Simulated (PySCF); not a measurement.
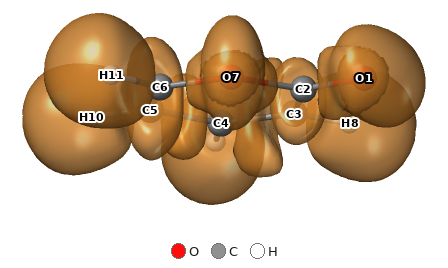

C$_{5}$H$_{4}$O$_{2}$ (SMILES O=c1cccco1). Isosurface of the electron localisation function at 0.75 (orange), seen from one side. Only the valence region is drawn (cores and ρ < 0.01 e/Å³ removed).

Geometry: PBE0-D3(BJ)/def2-SVP.

All numbers below come from CAM-B3LYP/def2-SVPD, SCF density, gas phase in PySCF 2.14.0.

```xyz
11

O    -1.5737   -1.5016    1.6428
C    -0.8714   -0.8523    0.9238
C    -1.1895    0.4007    0.2639
C    -0.2894    1.0294   -0.5359
C     1.0078    0.4649   -0.7453
C     1.2889   -0.7012   -0.1195
O     0.4194   -1.3308    0.6663
H    -2.1883    0.7964    0.4508
H    -0.5551    1.9719   -1.0222
H     1.7535    0.9427   -1.3796
H     2.2405   -1.2329   -0.1952
```

Question: Identify the bonds, lone pairs and shells in this picture.

Answer: At this value the surface marks out four regions between bonded C–C atoms (shared pairs), four regions around hydrogen nuclei and two regions on O in which the atom's valence shell and bonds are merged.

Values along some short contacts:
C–O (1.20 Å): the ELF peaks at about 0.85 between the atoms; a short, multiple covalent bond. C–C (1.35 Å): the ELF peaks at about 0.95 between the atoms; localised, covalent bonding.

Timing: the TDDFT CAM-B3LYP/def2-SVPD run behind this (11 atoms in its input) took 74 s of wall time on one thread of Intel Xeon at 2.5 GHz, with a peak memory of 0.81 GiB. The host was shared with other jobs, which can slow a run.
